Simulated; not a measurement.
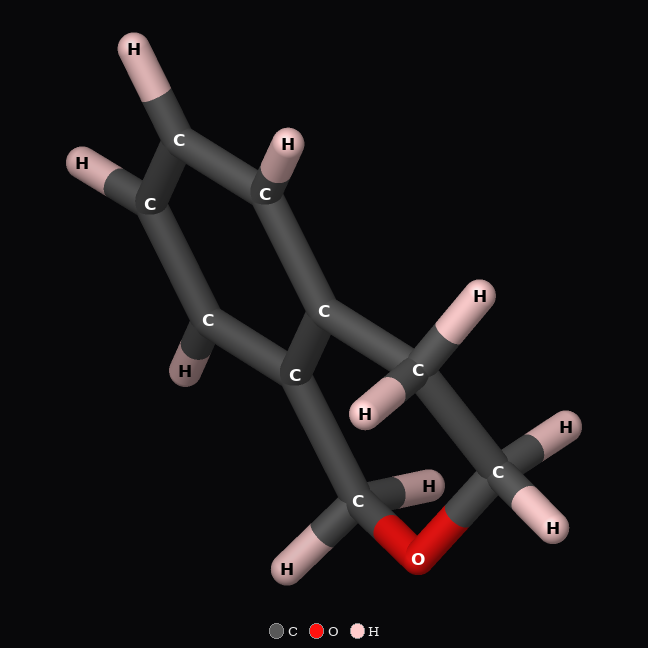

Starting geometry of the run.

The calculation was set up as follows.

```yaml
crystal:
  periodic: [false, false, false]
  atoms:
    - {symbol: C, position_ang: [1.827639, 0.430202, 1.815914]}
    - {symbol: C, position_ang: [1.361830, -0.847181, 2.098195]}
    - {symbol: C, position_ang: [0.397426, -1.418091, 1.287157]}
    - {symbol: C, position_ang: [-0.109133, -0.730032, 0.190140]}
    - {symbol: C, position_ang: [0.353059, 0.552514, -0.094214]}
    - {symbol: C, position_ang: [1.322959, 1.119218, 0.727424]}
    - {symbol: C, position_ang: [-0.197128, 1.294058, -1.279219]}
    - {symbol: C, position_ang: [-1.504966, 0.679800, -1.733265]}
    - {symbol: O, position_ang: [-1.361331, -0.712040, -1.899091]}
    - {symbol: C, position_ang: [-1.172852, -1.359575, -0.668349]}
    - {symbol: H, position_ang: [2.582582, 0.887279, 2.445287]}
    - {symbol: H, position_ang: [1.752760, -1.396347, 2.947020]}
    - {symbol: H, position_ang: [0.033559, -2.418530, 1.502706]}
    - {symbol: H, position_ang: [1.682379, 2.119746, 0.506827]}
    - {symbol: H, position_ang: [-0.340879, 2.350476, -1.031835]}
    - {symbol: H, position_ang: [0.521831, 1.255089, -2.105320]}
    - {symbol: H, position_ang: [-2.300519, 0.891301, -1.001664]}
    - {symbol: H, position_ang: [-1.819366, 1.079448, -2.698912]}
    - {symbol: H, position_ang: [-2.123250, -1.383612, -0.108554]}
    - {symbol: H, position_ang: [-0.906610, -2.393714, -0.900256]}
basis:
  gaussian: {orbitals: "6-31G*"}
hamiltonian: {xc: {name: PBE}}
md: {timestep: 0.5 fs, n_steps: 20, ensemble: nve, temperature: 1000, initial_velocities: maxwell_boltzmann, seed: 975}
```

Command:

```sh
dft run in.yaml --threads 4 --pin off --events-out ev --progress --plain --max-ram 66560MiB --backend cpu
```

Output (its end):

```
mean field -11526.82758875 eV, -423.6031007223 hartree, gradient 2.0e-5 eV, S^2 0.000000; 0 other end points of the search recorded, 0 dependent functions left out
the calculation of the forces begins
reference -11526.82761845 eV, -423.6031018135 hartree; 36, 36 occupied and 134, 134 virtual orbitals, 2046 factors
2046 factors; their error is unknown
mean field -11526.82758875 eV, -423.6031007223 hartree, gradient 2.1e-5 eV, S^2 0.000000; 1 other end points of the search recorded, 0 dependent functions left out
the calculation of the forces begins
reference -11526.82761845 eV, -423.6031018135 hartree; 36, 36 occupied and 134, 134 virtual orbitals, 2046 factors
md step    20: t =    10.00 fs  T =   446.9 K  F+E_penalty+E_count = -11526.82758875 eV  E_kin = 1.039830 eV  conserved = -11525.78775858 eV  (56 SCF iters)
Total energy: -11526.82761845 eV, -423.6031018135 hartree
Atom 0 at     1.789489     0.464480     1.824068 Å, force     0.681291    -0.738937    -0.128777 eV/Å
Atom 1 at     1.299016    -0.858810     2.172721 Å, force    -0.273275     0.573357    -2.156179 eV/Å
Atom 2 at     0.425277    -1.511845     1.239754 Å, force    -0.255957     0.724499     1.041803 eV/Å
Atom 3 at    -0.029695    -0.794368     0.118098 Å, force    -0.672369     0.983551     1.540960 eV/Å
Atom 4 at     0.312921     0.589983    -0.044165 Å, force     1.486741    -0.365708    -2.045014 eV/Å
Atom 5 at     1.417635     1.174869     0.631362 Å, force    -1.246927    -2.428957     2.183343 eV/Å
Atom 6 at    -0.220670     1.353373    -1.262456 Å, force    -0.483684     1.494268     1.012959 eV/Å
Atom 7 at    -1.527104     0.807643    -1.729771 Å, force     0.349925    -3.248372    -1.470275 eV/Å
Atom 8 at    -1.319236    -0.828494    -1.888801 Å, force    -0.829713     2.958475    -1.372093 eV/Å
Atom 9 at    -1.198732    -1.378990    -0.634632 Å, force    -1.380072     0.994537     1.362449 eV/Å
Atom 10 at     2.594839     0.910381     2.434656 Å, force    -0.228245    -0.199683     0.046245 eV/Å
Atom 11 at     1.672710    -1.477980     2.986248 Å, force     0.170514     0.445799     0.498975 eV/Å
Atom 12 at    -0.158217    -2.455644     1.485030 Å, force     1.162895     0.620674    -0.191230 eV/Å
Atom 13 at     1.894758     2.117742     0.371067 Å, force    -0.214526     0.238084    -0.055576 eV/Å
Atom 14 at    -0.448713     2.429492    -0.881307 Å, force     0.510355    -1.114874    -0.738616 eV/Å
Atom 15 at     0.500369     1.415123    -2.111673 Å, force    -0.110157    -0.035979     0.438445 eV/Å
Atom 16 at    -2.375423     0.959592    -1.070695 Å, force    -0.334898    -0.090803     0.582774 eV/Å
Atom 17 at    -1.816091     1.103406    -2.758759 Å, force     0.168111    -0.142558     0.262760 eV/Å
Atom 18 at    -2.202151    -1.187396    -0.032057 Å, force     1.347946    -0.315159    -0.442714 eV/Å
Atom 19 at    -1.120285    -2.469718    -0.687305 Å, force     0.152044    -0.352214    -0.370240 eV/Å
Dipole moment:    -0.010753     0.312039     0.145418 e Å
```

The calculation finished and met its thresholds.

Run time: the run behind this (20 atoms in its input) needed 50 s of wall time on 4 threads of AMD EPYC 7R13. The host was shared, and the program was a development build.
